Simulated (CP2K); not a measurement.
# CH8AlBN2 (SMILES BN[CH2][AlH][NH2]) at PM6

What is the vertical electron affinity of CH8AlBN2 at PM6? 

Program for the calculation: CP2K 2026.2.

2 further runs of the same task are left out: 2 set aside as unsound or not needed.

## Step 1: The molecule

CH8AlBN2: 13 atoms, total charge 0, spin state singlet. SMILES: `BN[CH2][AlH][NH2]`. Geometry: a rough force-field guess. This is one conformer, not always the lowest.

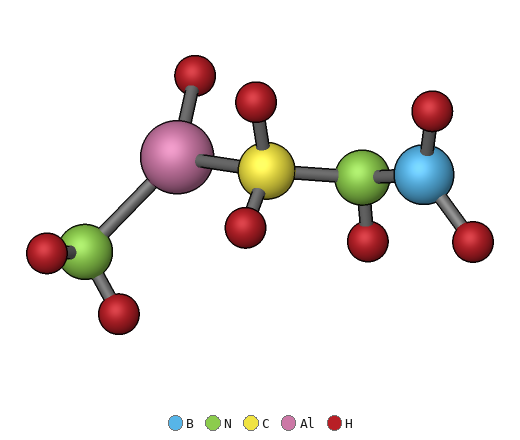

The structure, seen from a chosen angle (boron blue, nitrogen green, carbon yellow, aluminium pink, hydrogen red).

## Step 2: Energy and forces at PM6

molecule.xyz reads:

```xyz
13

B     -1.235700     1.770800     1.403500
N     -0.964100     0.386600     0.945500
C      0.297900     0.370700     0.243600
Al     0.892300    -1.498800    -0.219600
N      1.087800    -1.997000    -2.062900
H     -0.598300     2.375400     2.184300
H     -2.213800     2.371600     0.976000
H     -1.660400     0.130100     0.252200
H      0.297900     0.984600    -0.638800
H      1.141400     0.752300     0.943600
H      0.964900    -2.607600     0.952900
H      0.225000    -1.737500    -2.535100
H      1.785500    -1.335800    -2.430500
```

run.inp reads:

```
&GLOBAL
    PROJECT run
    RUN_TYPE ENERGY_FORCE
    PRINT_LEVEL MEDIUM
&END GLOBAL

&FORCE_EVAL
    METHOD QUICKSTEP
    &DFT
        CHARGE 0
        MULTIPLICITY 1
        &QS
            METHOD PM6
            EPS_DEFAULT 1.0E-10
            &SE
                &COULOMB
                    CUTOFF [angstrom] 50
                    RC_RANGE [angstrom] 0
                &END COULOMB
                &EXCHANGE
                    CUTOFF [angstrom] 50
                    RC_RANGE [angstrom] 0
                &END EXCHANGE
            &END SE
        &END QS
        &POISSON
            PERIODIC NONE
            POISSON_SOLVER ANALYTIC
        &END POISSON
        ! SCF settings
        &SCF
            SCF_GUESS ATOMIC
            EPS_SCF 1.0E-06
            MAX_SCF 80
            ADDED_MOS 8
            &DIAGONALIZATION
                ALGORITHM STANDARD
            &END DIAGONALIZATION
            &MIXING
                METHOD DIRECT_P_MIXING
                ALPHA 0.4
            &END MIXING
        &END SCF
        ! extra output
        &PRINT
            &MOMENTS
                PERIODIC F
                REFERENCE COM
                MAX_MOMENT 1
            &END MOMENTS
            &MO ON
                ENERGIES T
                OCCUPATION_NUMBERS T
                NDIGITS 6
                &EACH
                    QS_SCF 0
                &END EACH
                ADD_LAST NUMERIC
            &END MO
            &HIRSHFELD OFF
            &END HIRSHFELD
        &END PRINT
    &END DFT
    &SUBSYS
        ! vacuum box
        &CELL
            ABC [angstrom] 20 21 20.7
            PERIODIC NONE
        &END CELL
        &TOPOLOGY
            COORD_FILE_NAME molecule.xyz
            COORD_FILE_FORMAT XYZ
            &CENTER_COORDINATES
            &END CENTER_COORDINATES
        &END TOPOLOGY
    &END SUBSYS
    &PRINT
        &FORCES ON
        &END FORCES
    &END PRINT
&END FORCE_EVAL
```

Command:

```sh
$ OMP_NUM_THREADS=1 cp2k.psmp -i run.inp -o run.out
```

Standard output:

```text
CP2K| version string:                                       CP2K version 2026.2
[...]
 GLOBAL| Method name                                                        CP2K
[...]
 GLOBAL| Run type                                                   ENERGY_FORCE
[...]
                             - Atoms:                                         13
[...]
                             - Spherical basis functions:                     33
[...]
 Number of electrons:                                                         28
[...]
     1 P_Mix/Diag. 0.40E+00    0.0     0.73237929       -17.6115519517 -1.76E+01
[...]
    17 DIIS/Diag.  0.41E-07    0.0     0.00000010       -25.5516134148 -6.32E-13
  *** SCF run converged in    17 steps ***
  Core-core repulsion energy [eV]:                           1761.67207051805485
  Core Hamiltonian energy [eV]:                             -1104.54282801763952
  Two-electron integral energy [eV]:                        -2704.84800656944526
  Electronic energy [eV]:                                   -2456.96683130236215
  Total energy [eV]:                                         -695.29476078430741
  Atomic reference energy [eV]:                               697.29599186048699
  Heat of formation [kcal/mol]:                                46.14948861133841
[...]
 SE_DIPOLE| Moment [Debye]         -0.80023607      -1.67945750       1.26322349
 SE_DIPOLE| Derivative [a.u.]       0.00000000       0.00000000       0.00000000
 ENERGY| Total FORCE_EVAL ( QS ) energy [hartree]            -25.551613414794666
 FORCES| Atomic forces [hartree/bohr]
 FORCES|   Atom     x               y               z               |f|
 FORCES|      1 -1.85269538E-02 -6.53133976E-03 -1.24610667E-02   2.32633746E-02
 FORCES|      2 -1.95309353E-02  3.06941746E-02 -3.92871281E-03   3.65926847E-02
 FORCES|      3  5.29979347E-02 -1.62060060E-02  1.79236351E-02   5.82466515E-02
 FORCES|      4 -1.29095728E-02 -2.19082959E-02 -1.29431682E-02   2.85334208E-02
 FORCES|      5  2.22663364E-03  2.26887762E-02  5.58432424E-02   6.03175446E-02
 FORCES|      6  9.83937916E-03 -3.71315305E-03  1.37827468E-03   1.06066267E-02
 FORCES|      7  9.02846982E-03 -1.44059576E-02  9.65989640E-03   1.95539888E-02
 FORCES|      8 -1.39759086E-02 -6.05706326E-03  5.21219059E-03   1.60990984E-02
 FORCES|      9  4.00725089E-03  7.29351271E-03 -1.37506136E-02   1.60727335E-02
 FORCES|     10 -1.30045378E-02 -5.20422977E-03 -1.27625727E-02   1.89495455E-02
 FORCES|     11  2.77519895E-03  1.74717884E-02 -1.93018944E-02   2.61825944E-02
 FORCES|     12 -4.89500095E-03 -8.16337968E-04 -6.33140933E-03   8.04451279E-03
 FORCES|     13  1.96804213E-03 -3.30586866E-03 -8.53780136E-03   9.36461475E-03
[...]
```

It took 0.28 s on 1 thread of Arm Neoverse V2, shared host.

## Step 3: The doublet anion at the same level

molecule.xyz is that of step 2.

qs.inp reads:

```
&GLOBAL
  PROJECT_NAME qs
  RUN_TYPE ENERGY_FORCE
  PRINT_LEVEL MEDIUM
&END GLOBAL
&FORCE_EVAL
  METHOD QS
  &DFT
    CHARGE -1
    MULTIPLICITY 2
    LSD T
    &QS
      METHOD PM6
      EPS_DEFAULT 1.0E-10
      &SE
        &COULOMB
          CUTOFF [angstrom] 50
          RC_RANGE [angstrom] 0
        &END COULOMB
        &EXCHANGE
          CUTOFF [angstrom] 50
          RC_RANGE [angstrom] 0
        &END EXCHANGE
      &END SE
    &END QS
    &POISSON
      PERIODIC NONE
      POISSON_SOLVER ANALYTIC
    &END POISSON
    &SCF
      SCF_GUESS ATOMIC
      EPS_SCF 1.0E-06
      MAX_SCF 80
      &DIAGONALIZATION
        ALGORITHM STANDARD
      &END DIAGONALIZATION
      &MIXING
        METHOD DIRECT_P_MIXING
        ALPHA 0.4
      &END MIXING
    &END SCF
    &PRINT
      &MOMENTS
        PERIODIC F
        REFERENCE COM
        MAX_MOMENT 1
      &END MOMENTS
      &MO ON
        ENERGIES T
        OCCUPATION_NUMBERS T
        NDIGITS 6
        &EACH
          QS_SCF 0
        &END EACH
        ADD_LAST NUMERIC
      &END MO
      &HIRSHFELD OFF
      &END HIRSHFELD
    &END PRINT
  &END DFT
  &SUBSYS
    &CELL
      ABC 20 21 20.7
      PERIODIC NONE
    &END CELL
    &TOPOLOGY
      COORD_FILE_NAME molecule.xyz
      COORD_FILE_FORMAT XYZ
      &CENTER_COORDINATES
      &END CENTER_COORDINATES
    &END TOPOLOGY
  &END SUBSYS
  &PRINT
    &FORCES ON
    &END FORCES
  &END PRINT
&END FORCE_EVAL
```

Command:

```sh
$ OMP_NUM_THREADS=1 cp2k.psmp -i qs.inp -o qs.out
```

Standard output:

```text
CP2K| version string:                                       CP2K version 2026.2
[...]
 GLOBAL| Method name                                                        CP2K
[...]
 GLOBAL| Run type                                                   ENERGY_FORCE
[...]
                             - Atoms:                                         13
[...]
                             - Spherical basis functions:                     33
[...]
 Number of electrons:                                                         15
[...]
     1 P_Mix/Diag. 0.40E+00    0.0     0.38409835       -17.0217898946 -1.70E+01
[...]
    28 DIIS/Diag.  0.14E-06    0.0     0.00000064       -25.5513674843 -2.97E-12
  *** SCF run converged in    28 steps ***
  Core-core repulsion energy [eV]:                           1761.67207051805485
  Core Hamiltonian energy [eV]:                             -1120.43140871477112
  Two-electron integral energy [eV]:                        -2673.05746095491622
  Electronic energy [eV]:                                   -2456.96013919222969
  Total energy [eV]:                                         -695.28806867417461
  Atomic reference energy [eV]:                               697.29599186048699
  Heat of formation [kcal/mol]:                                46.30381234937794
[...]
 SE_DIPOLE| Moment [Debye]         -6.00620064       6.01924153       6.75262990
 SE_DIPOLE| Derivative [a.u.]       0.00000000       0.00000000       0.00000000
 ENERGY| Total FORCE_EVAL ( QS ) energy [hartree]            -25.551367484263224
 FORCES| Atomic forces [hartree/bohr]
 FORCES|   Atom     x               y               z               |f|
 FORCES|      1 -2.51966769E-02  1.88068935E-02 -1.26310970E-02   3.38838662E-02
 FORCES|      2 -1.62495633E-02 -1.02061435E-02  1.04384514E-02   2.18443343E-02
 FORCES|      3  5.89447140E-02 -1.80232469E-02  3.06401328E-03   6.17147058E-02
 FORCES|      4 -2.10703234E-02 -8.66887138E-04  1.30273025E-03   2.11283489E-02
 FORCES|      5  6.02334151E-03  1.23918151E-02  4.17290914E-02   4.39449064E-02
 FORCES|      6  6.53387962E-03 -6.02744523E-03  1.51232112E-03   9.01713891E-03
 FORCES|      7  1.41552696E-02 -1.34754926E-02  7.56872651E-03   2.09582008E-02
 FORCES|      8 -1.21967883E-02  3.37432145E-03  4.53370528E-03   1.34425509E-02
 FORCES|      9  5.48632797E-03  7.87800756E-03 -1.41671500E-02   1.71134724E-02
 FORCES|     10 -1.64530037E-02 -4.30934377E-03 -1.17494264E-02   2.06717390E-02
 FORCES|     11  4.45663457E-03  1.17367874E-02 -2.02729472E-02   2.38454641E-02
 FORCES|     12 -4.77112487E-03  6.36283381E-04 -4.44210752E-03   6.54987086E-03
 FORCES|     13  3.37313143E-04 -1.91554940E-03 -6.88631112E-03   7.15572432E-03
[...]
```

Run time: 0.3 s. Hardware: 1 thread of Arm Neoverse V2, shared host.

## Step 4: Summary of results

Level: PM6.

| quantity | value |
| --- | --- |
| singlet CH8AlBN2: total energy | -25.55161 Eh |
| singlet CH8AlBN2: dipole moment | 2.25 D |
| singlet CH8AlBN2: HOMO energy | -9.09 eV |
| singlet CH8AlBN2: LUMO energy | 0.40 eV |
| singlet CH8AlBN2: HOMO–LUMO gap | 9.49 eV |
| singlet CH8AlBN2: heat of formation at this unrelaxed shape | 46.1 kcal/mol |
| singlet CH8AlBN2: largest force on an atom | 3.102 eV/Å |
| doublet anion: total energy | -25.55137 Eh |
| doublet anion: HOMO energy (highest over α and β) | -0.42 eV |
| doublet anion: heat of formation at this unrelaxed shape | 46.3 kcal/mol |
| doublet anion: largest force on an atom | 3.173 eV/Å |
| vertical electron affinity (to the doublet anion) | -0.007 eV |

In words: The anion lies 0.01 eV (0.2 kcal/mol) above the neutral: the electron isn't bound at this level. The largest force (singlet CH8AlBN2) is 3.10 eV/Å: the shape isn't a stationary point for this species at this level.
